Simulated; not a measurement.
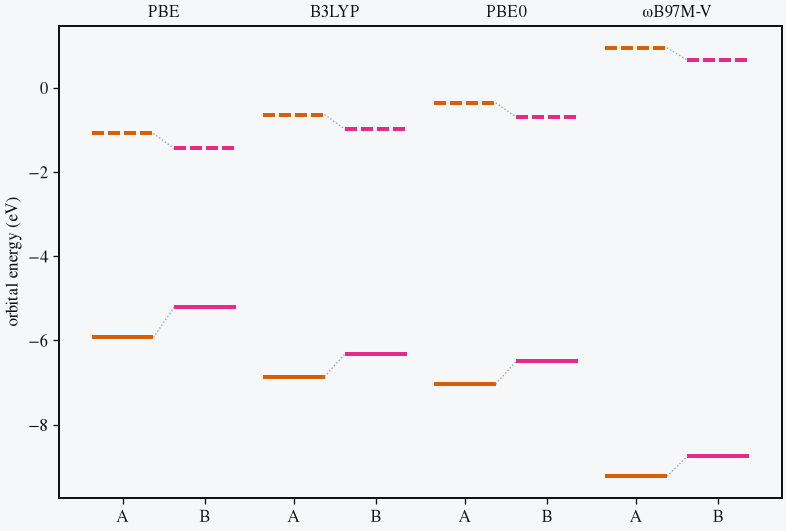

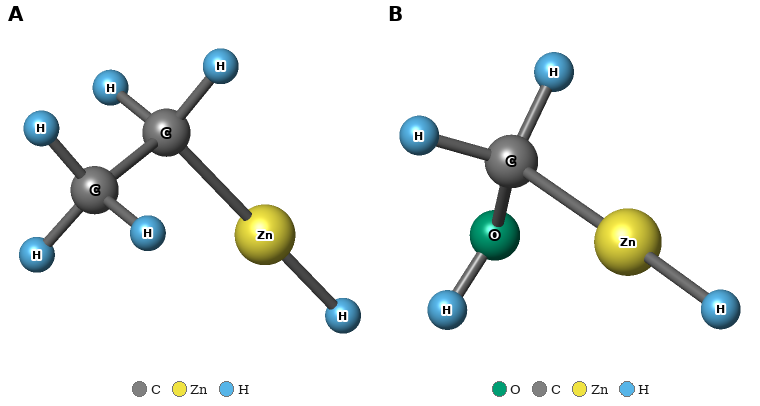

One change: A, C₂H₆Zn (SMILES C[CH2][ZnH]), becomes B, CH₄OZn (SMILES O[CH2][ZnH]). CH₃ on C is replaced by OH. HOMO (solid) and LUMO (dashed) computed in def2-TZVPP at PBE0-D4/def2-TZVP geometries, both minima by their frequencies, gas phase. Empty levels above zero depend strongly on the basis.

### What does the change do to HOMO and LUMO?

PBE: the HOMO rises by 0.71 eV, the LUMO falls by 0.36 eV, and the separation goes from 4.84 to 3.77 eV. B3LYP: the HOMO rises by 0.55 eV, the LUMO falls by 0.35 eV, and the separation goes from 6.22 to 5.32 eV. PBE0: the HOMO rises by 0.54 eV, the LUMO falls by 0.34 eV, and the separation goes from 6.68 to 5.80 eV. ωB97M-V: the HOMO rises by 0.48 eV, the LUMO falls by 0.29 eV, and the separation goes from 10.17 to 9.40 eV.

### Do the functionals agree on the effect?

They agree on the direction for both levels; the HOMO shift lies between 0.48 and 0.71 eV and the LUMO shift between −0.36 and −0.29 eV, while the separations themselves differ by up to 5.6 eV between functionals.
